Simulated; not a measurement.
# Molecular dynamics of ZrO (part 1 of 2)

The run: molecular dynamics of ZrO, SMILES [O][Zr]. Method and program: B2GP-PLYP/def2-SV(P), RKS, core potentials def2-SV(P).

Figures and captions count atoms from 1; the log counts them from 0 in places.

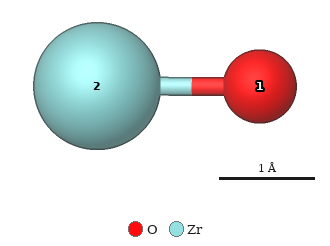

The starting structure (ball-and-stick view, seen on its broad side; atoms are numbered from 1 in the order of the input). Sticks mark near contacts.

## Input
```yaml
crystal:
  periodic: [false, false, false]
  atoms:
    - {symbol: O, position_ang: [0.000000, 0.000000, 0.000000]}
    - {symbol: Zr, position_ang: [0.000000, 0.000000, 1.711600]}
basis:
  gaussian: {orbitals: def2-SV_P_.json}
magnetization: {spin_polarized: false, initial_magnetization: 0}
hamiltonian: {xc: {name: B2GP-PLYP}}
md:
  timestep: 0.5 fs
  n_steps: 80
  ensemble: nve
  temperature: 500
  initial_velocities: maxwell_boltzmann
  seed: 218
```

Run as:
```bash
dft run in.yaml --threads 1 --pin off --max-ram 2610MiB --events-out events.jsonl --progress --plain --runs-dir runs
```

## Output
```
Functional definition: B2GP-PLYP
  name "B2GP-PLYP"
  parameter a = 0.65
  parameter c = 0.36
  exchange = (1 - a)*b88_x + a*exact_x
  correlation = (1 - c)*lyp_c + c*(mp2_os + mp2_ss)
483 factors; integrals over basis functions are off by at most 2.8e-4 eV
mean field evaluation 1: about -3303.5161 eV, gradient 6.5e1 eV
mean field evaluation 2: about -3303.5177 eV, gradient 6.5e1 eV
mean field evaluation 4: about -3312.8291 eV, gradient 5.7e0 eV
mean field evaluation 8: about -3312.9181 eV, gradient 4.5e-2 eV
mean field evaluation 16: about -3312.9182 eV, gradient 3.0e-5 eV
mean field evaluation 32: about -3243.9765 eV, gradient 7.5e1 eV
mean field -3312.91816381 eV, -121.7474969436 hartree, gradient 7.1e-6 eV, S^2 0.000000; 0 other end points of the search recorded, 0 dependent functions left out; unrestricted orbitals would lower it
1 core orbitals not correlated: weight in the atoms' cores, before any rotation towards them, 1.000 or more for the frozen orbitals, at most 0.000 for the correlated occupied ones
reference -3312.91824880 eV, -121.7475000668 hartree; 9, 9 occupied and 28, 28 virtual orbitals, 483 factors
second order -13.59873868 eV of doubles, -0.00000000 eV of singles
the calculation of the forces begins
md step     0: t =     0.00 fs  T =   500.0 K  F+E_penalty+E_count = -3317.81370974 eV  E_kin = 0.021543 eV  conserved = -3317.79216641 eV  (62 SCF iters)
these checks for a lower state are left out or cut short: starts, cluster_reference, orbital_swaps, neighbouring_geometries, increment
483 factors; integrals over basis functions are off by at most 2.8e-4 eV
mean field -3312.91988048 eV, -121.7475600297 hartree, gradient 2.3e-6 eV, S^2 0.000000; 0 other end points of the search recorded, 0 dependent functions left out; unrestricted orbitals would lower it
1 core orbitals not correlated: weight in the atoms' cores, before any rotation towards them, 1.000 or more for the frozen orbitals, at most 0.000 for the correlated occupied ones
reference -3312.91996548 eV, -121.7475631536 hartree; 9, 9 occupied and 28, 28 virtual orbitals, 483 factors
second order -13.61069349 eV of doubles, -0.00000000 eV of singles
the calculation of the forces begins
md step     1: t =     0.50 fs  T =   639.4 K  F+E_penalty+E_count = -3317.81973013 eV  E_kin = 0.027549 eV  conserved = -3317.79218075 eV  (42 SCF iters)
[... from here on the SCF iterations and repeated set-up lines of each step are left out, up to the last step ...]
md step     2: t =     1.00 fs  T =   782.0 K  F+E_penalty+E_count = -3317.82588957 eV  E_kin = 0.033695 eV  conserved = -3317.79219495 eV  (42 SCF iters)
md step     3: t =     1.50 fs  T =   922.6 K  F+E_penalty+E_count = -3317.83195861 eV  E_kin = 0.039750 eV  conserved = -3317.79220855 eV  (42 SCF iters)
md step     4: t =     2.00 fs  T =  1055.9 K  F+E_penalty+E_count = -3317.83771739 eV  E_kin = 0.045497 eV  conserved = -3317.79222087 eV  (42 SCF iters)
md step     5: t =     2.50 fs  T =  1177.5 K  F+E_penalty+E_count = -3317.84296459 eV  E_kin = 0.050733 eV  conserved = -3317.79223150 eV  (42 SCF iters)
md step     6: t =     3.00 fs  T =  1283.1 K  F+E_penalty+E_count = -3317.84752430 eV  E_kin = 0.055284 eV  conserved = -3317.79224018 eV  (42 SCF iters)
md step     7: t =     3.50 fs  T =  1369.4 K  F+E_penalty+E_count = -3317.85125149 eV  E_kin = 0.059005 eV  conserved = -3317.79224663 eV  (42 SCF iters)
md step     8: t =     4.00 fs  T =  1434.0 K  F+E_penalty+E_count = -3317.85403588 eV  E_kin = 0.061785 eV  conserved = -3317.79225074 eV  (42 SCF iters)
md step     9: t =     4.50 fs  T =  1475.0 K  F+E_penalty+E_count = -3317.85580408 eV  E_kin = 0.063552 eV  conserved = -3317.79225249 eV  (42 SCF iters)
md step    10: t =     5.00 fs  T =  1491.6 K  F+E_penalty+E_count = -3317.85652007 eV  E_kin = 0.064268 eV  conserved = -3317.79225196 eV  (42 SCF iters)
md step    11: t =     5.50 fs  T =  1483.9 K  F+E_penalty+E_count = -3317.85618426 eV  E_kin = 0.063935 eV  conserved = -3317.79224928 eV  (42 SCF iters)
md step    12: t =     6.00 fs  T =  1452.6 K  F+E_penalty+E_count = -3317.85483127 eV  E_kin = 0.062587 eV  conserved = -3317.79224469 eV  (42 SCF iters)
md step    13: t =     6.50 fs  T =  1399.2 K  F+E_penalty+E_count = -3317.85252671 eV  E_kin = 0.060288 eV  conserved = -3317.79223843 eV  (42 SCF iters)
md step    14: t =     7.00 fs  T =  1326.0 K  F+E_penalty+E_count = -3317.84936329 eV  E_kin = 0.057132 eV  conserved = -3317.79223080 eV  (42 SCF iters)
md step    15: t =     7.50 fs  T =  1235.5 K  F+E_penalty+E_count = -3317.84545624 eV  E_kin = 0.053234 eV  conserved = -3317.79222210 eV  (42 SCF iters)
md step    16: t =     8.00 fs  T =  1130.9 K  F+E_penalty+E_count = -3317.84093864 eV  E_kin = 0.048726 eV  conserved = -3317.79221263 eV  (42 SCF iters)
md step    17: t =     8.50 fs  T =  1015.5 K  F+E_penalty+E_count = -3317.83595649 eV  E_kin = 0.043754 eV  conserved = -3317.79220271 eV  (42 SCF iters)
md step    18: t =     9.00 fs  T =   892.9 K  F+E_penalty+E_count = -3317.83066396 eV  E_kin = 0.038471 eV  conserved = -3317.79219261 eV  (42 SCF iters)
md step    19: t =     9.50 fs  T =   766.7 K  F+E_penalty+E_count = -3317.82521878 eV  E_kin = 0.033036 eV  conserved = -3317.79218260 eV  (42 SCF iters)
md step    20: t =    10.00 fs  T =   640.7 K  F+E_penalty+E_count = -3317.81977795 eV  E_kin = 0.027605 eV  conserved = -3317.79217293 eV  (42 SCF iters)
md step    21: t =    10.50 fs  T =   518.3 K  F+E_penalty+E_count = -3317.81449380 eV  E_kin = 0.022330 eV  conserved = -3317.79216380 eV  (42 SCF iters)
md step    22: t =    11.00 fs  T =   402.8 K  F+E_penalty+E_count = -3317.80951044 eV  E_kin = 0.017355 eV  conserved = -3317.79215538 eV  (35 SCF iters)
md step    23: t =    11.50 fs  T =   297.4 K  F+E_penalty+E_count = -3317.80496080 eV  E_kin = 0.012813 eV  conserved = -3317.79214790 eV  (34 SCF iters)
md step    24: t =    12.00 fs  T =   204.8 K  F+E_penalty+E_count = -3317.80096376 eV  E_kin = 0.008822 eV  conserved = -3317.79214144 eV  (35 SCF iters)
md step    25: t =    12.50 fs  T =   127.3 K  F+E_penalty+E_count = -3317.79762205 eV  E_kin = 0.005486 eV  conserved = -3317.79213617 eV  (35 SCF iters)
md step    26: t =    13.00 fs  T =    67.0 K  F+E_penalty+E_count = -3317.79502029 eV  E_kin = 0.002888 eV  conserved = -3317.79213207 eV  (35 SCF iters)
md step    27: t =    13.50 fs  T =    25.4 K  F+E_penalty+E_count = -3317.79322375 eV  E_kin = 0.001094 eV  conserved = -3317.79212927 eV  (35 SCF iters)
md step    28: t =    14.00 fs  T =     3.5 K  F+E_penalty+E_count = -3317.79227713 eV  E_kin = 0.000149 eV  conserved = -3317.79212784 eV  (33 SCF iters)
md step    29: t =    14.50 fs  T =     1.8 K  F+E_penalty+E_count = -3317.79220372 eV  E_kin = 0.000076 eV  conserved = -3317.79212766 eV  (29 SCF iters)
md step    30: t =    15.00 fs  T =    20.3 K  F+E_penalty+E_count = -3317.79300552 eV  E_kin = 0.000877 eV  conserved = -3317.79212890 eV  (64 SCF iters)
md step    31: t =    15.50 fs  T =    58.7 K  F+E_penalty+E_count = -3317.79466263 eV  E_kin = 0.002531 eV  conserved = -3317.79213150 eV  (33 SCF iters)
md step    32: t =    16.00 fs  T =   116.0 K  F+E_penalty+E_count = -3317.79713387 eV  E_kin = 0.004998 eV  conserved = -3317.79213540 eV  (35 SCF iters)
md step    33: t =    16.50 fs  T =   190.7 K  F+E_penalty+E_count = -3317.80035736 eV  E_kin = 0.008217 eV  conserved = -3317.79214052 eV  (36 SCF iters)
md step    34: t =    17.00 fs  T =   280.9 K  F+E_penalty+E_count = -3317.80425163 eV  E_kin = 0.012105 eV  conserved = -3317.79214681 eV  (35 SCF iters)
md step    35: t =    17.50 fs  T =   384.4 K  F+E_penalty+E_count = -3317.80871683 eV  E_kin = 0.016563 eV  conserved = -3317.79215416 eV  (34 SCF iters)
md step    36: t =    18.00 fs  T =   498.4 K  F+E_penalty+E_count = -3317.81363652 eV  E_kin = 0.021474 eV  conserved = -3317.79216233 eV  (36 SCF iters)
md step    37: t =    18.50 fs  T =   619.9 K  F+E_penalty+E_count = -3317.81888018 eV  E_kin = 0.026709 eV  conserved = -3317.79217136 eV  (42 SCF iters)
md step    38: t =    19.00 fs  T =   745.6 K  F+E_penalty+E_count = -3317.82430526 eV  E_kin = 0.032124 eV  conserved = -3317.79218096 eV  (42 SCF iters)
md step    39: t =    19.50 fs  T =   872.0 K  F+E_penalty+E_count = -3317.82976055 eV  E_kin = 0.037570 eV  conserved = -3317.79219093 eV  (42 SCF iters)
md step    40: t =    20.00 fs  T =   995.4 K  F+E_penalty+E_count = -3317.83508959 eV  E_kin = 0.042889 eV  conserved = -3317.79220103 eV  (42 SCF iters)
md step    41: t =    20.50 fs  T =  1112.3 K  F+E_penalty+E_count = -3317.84013447 eV  E_kin = 0.047923 eV  conserved = -3317.79221100 eV  (42 SCF iters)
md step    42: t =    21.00 fs  T =  1218.9 K  F+E_penalty+E_count = -3317.84474013 eV  E_kin = 0.052520 eV  conserved = -3317.79222056 eV  (42 SCF iters)
md step    43: t =    21.50 fs  T =  1312.0 K  F+E_penalty+E_count = -3317.84875885 eV  E_kin = 0.056529 eV  conserved = -3317.79222941 eV  (42 SCF iters)
md step    44: t =    22.00 fs  T =  1388.3 K  F+E_penalty+E_count = -3317.85205508 eV  E_kin = 0.059818 eV  conserved = -3317.79223724 eV  (42 SCF iters)
md step    45: t =    22.50 fs  T =  1445.1 K  F+E_penalty+E_count = -3317.85451025 eV  E_kin = 0.062267 eV  conserved = -3317.79224375 eV  (42 SCF iters)
md step    46: t =    23.00 fs  T =  1480.2 K  F+E_penalty+E_count = -3317.85602758 eV  E_kin = 0.063779 eV  conserved = -3317.79224864 eV  (42 SCF iters)
md step    47: t =    23.50 fs  T =  1492.0 K  F+E_penalty+E_count = -3317.85653662 eV  E_kin = 0.064285 eV  conserved = -3317.79225165 eV  (42 SCF iters)
md step    48: t =    24.00 fs  T =  1479.5 K  F+E_penalty+E_count = -3317.85599735 eV  E_kin = 0.063745 eV  conserved = -3317.79225256 eV  (42 SCF iters)
md step    49: t =    24.50 fs  T =  1442.5 K  F+E_penalty+E_count = -3317.85440344 eV  E_kin = 0.062152 eV  conserved = -3317.79225120 eV  (42 SCF iters)
md step    50: t =    25.00 fs  T =  1381.8 K  F+E_penalty+E_count = -3317.85178474 eV  E_kin = 0.059537 eV  conserved = -3317.79224748 eV  (42 SCF iters)
md step    51: t =    25.50 fs  T =  1298.9 K  F+E_penalty+E_count = -3317.84820838 eV  E_kin = 0.055967 eV  conserved = -3317.79224141 eV  (42 SCF iters)
md step    52: t =    26.00 fs  T =  1196.3 K  F+E_penalty+E_count = -3317.84377857 eV  E_kin = 0.051545 eV  conserved = -3317.79223309 eV  (42 SCF iters)
md step    53: t =    26.50 fs  T =  1077.2 K  F+E_penalty+E_count = -3317.83863477 eV  E_kin = 0.046412 eV  conserved = -3317.79222277 eV  (42 SCF iters)
md step    54: t =    27.00 fs  T =   945.5 K  F+E_penalty+E_count = -3317.83294806 eV  E_kin = 0.040737 eV  conserved = -3317.79221070 eV  (42 SCF iters)
md step    55: t =    27.50 fs  T =   805.8 K  F+E_penalty+E_count = -3317.82691595 eV  E_kin = 0.034719 eV  conserved = -3317.79219727 eV  (42 SCF iters)
md step    56: t =    28.00 fs  T =   663.1 K  F+E_penalty+E_count = -3317.82075581 eV  E_kin = 0.028573 eV  conserved = -3317.79218314 eV  (41 SCF iters)
md step    57: t =    28.50 fs  T =   522.8 K  F+E_penalty+E_count = -3317.81469611 eV  E_kin = 0.022527 eV  conserved = -3317.79216882 eV  (41 SCF iters)
md step    58: t =    29.00 fs  T =   390.2 K  F+E_penalty+E_count = -3317.80896737 eV  E_kin = 0.016813 eV  conserved = -3317.79215482 eV  (40 SCF iters)
md step    59: t =    29.50 fs  T =   270.4 K  F+E_penalty+E_count = -3317.80379260 eV  E_kin = 0.011651 eV  conserved = -3317.79214203 eV  (36 SCF iters)
md step    60: t =    30.00 fs  T =   168.2 K  F+E_penalty+E_count = -3317.79937658 eV  E_kin = 0.007246 eV  conserved = -3317.79213098 eV  (35 SCF iters)
md step    61: t =    30.50 fs  T =    87.6 K  F+E_penalty+E_count = -3317.79589657 eV  E_kin = 0.003774 eV  conserved = -3317.79212211 eV  (33 SCF iters)
md step    62: t =    31.00 fs  T =    32.0 K  F+E_penalty+E_count = -3317.79349397 eV  E_kin = 0.001378 eV  conserved = -3317.79211593 eV  (33 SCF iters)
md step    63: t =    31.50 fs  T =     3.6 K  F+E_penalty+E_count = -3317.79226711 eV  E_kin = 0.000154 eV  conserved = -3317.79211274 eV  (63 SCF iters)
md step    64: t =    32.00 fs  T =     3.6 K  F+E_penalty+E_count = -3317.79226653 eV  E_kin = 0.000154 eV  conserved = -3317.79211275 eV  (24 SCF iters)
md step    65: t =    32.50 fs  T =    31.9 K  F+E_penalty+E_count = -3317.79349222 eV  E_kin = 0.001376 eV  conserved = -3317.79211595 eV  (32 SCF iters)
md step    66: t =    33.00 fs  T =    87.5 K  F+E_penalty+E_count = -3317.79589368 eV  E_kin = 0.003772 eV  conserved = -3317.79212208 eV  (35 SCF iters)
md step    67: t =    33.50 fs  T =   168.1 K  F+E_penalty+E_count = -3317.79937269 eV  E_kin = 0.007242 eV  conserved = -3317.79213093 eV  (33 SCF iters)
md step    68: t =    34.00 fs  T =   270.3 K  F+E_penalty+E_count = -3317.80378791 eV  E_kin = 0.011646 eV  conserved = -3317.79214200 eV  (34 SCF iters)
md step    69: t =    34.50 fs  T =   390.1 K  F+E_penalty+E_count = -3317.80896204 eV  E_kin = 0.016807 eV  conserved = -3317.79215478 eV  (33 SCF iters)
md step    70: t =    35.00 fs  T =   522.7 K  F+E_penalty+E_count = -3317.81469038 eV  E_kin = 0.022522 eV  conserved = -3317.79216881 eV  (42 SCF iters)
md step    71: t =    35.50 fs  T =   663.0 K  F+E_penalty+E_count = -3317.82074986 eV  E_kin = 0.028567 eV  conserved = -3317.79218313 eV  (42 SCF iters)
md step    72: t =    36.00 fs  T =   805.6 K  F+E_penalty+E_count = -3317.82691002 eV  E_kin = 0.034713 eV  conserved = -3317.79219726 eV  (42 SCF iters)
md step    73: t =    36.50 fs  T =   945.3 K  F+E_penalty+E_count = -3317.83294236 eV  E_kin = 0.040732 eV  conserved = -3317.79221069 eV  (42 SCF iters)
md step    74: t =    37.00 fs  T =  1077.1 K  F+E_penalty+E_count = -3317.83862951 eV  E_kin = 0.046407 eV  conserved = -3317.79222276 eV  (42 SCF iters)
md step    75: t =    37.50 fs  T =  1196.2 K  F+E_penalty+E_count = -3317.84377391 eV  E_kin = 0.051541 eV  conserved = -3317.79223309 eV  (42 SCF iters)
md step    76: t =    38.00 fs  T =  1298.8 K  F+E_penalty+E_count = -3317.84820449 eV  E_kin = 0.055963 eV  conserved = -3317.79224141 eV  (41 SCF iters)
md step    77: t =    38.50 fs  T =  1381.7 K  F+E_penalty+E_count = -3317.85178173 eV  E_kin = 0.059534 eV  conserved = -3317.79224748 eV  (42 SCF iters)
md step    78: t =    39.00 fs  T =  1442.4 K  F+E_penalty+E_count = -3317.85440139 eV  E_kin = 0.062150 eV  conserved = -3317.79225119 eV  (42 SCF iters)
```

Run time: the run behind this (2 atoms in its input) took 3.3 min of wall time on one thread of Arm Neoverse V1. The host was shared, and the program was a development build.
